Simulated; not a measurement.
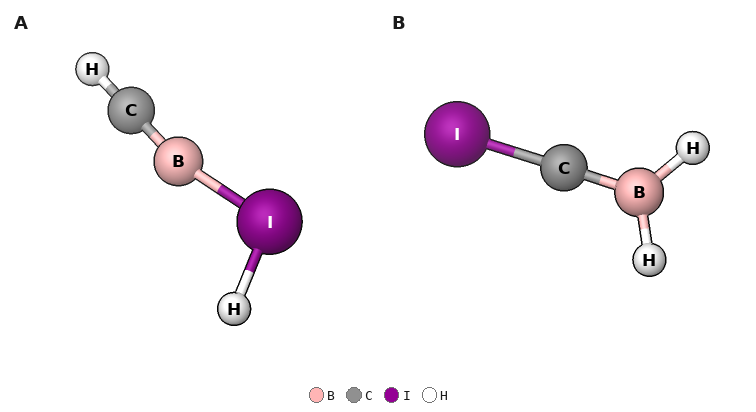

2 stationary structures of one formula. Geometries: PBE-D4/def2-SVP. Electronic energies: PBE-D4/def2-SVP, without zero-point energy. No frequency run is at hand to confirm each as a minimum.

### Which is lowest in energy, and by how much?

B is lowest; A lies 32.4 kcal/mol above it.

Run times: of two timed runs behind this (inputs of 5 atoms), the shorter took 16 s of wall time and the longer 20 s, on 2 threads of Arm Neoverse V1. The hosts were shared, and the program was a development build.
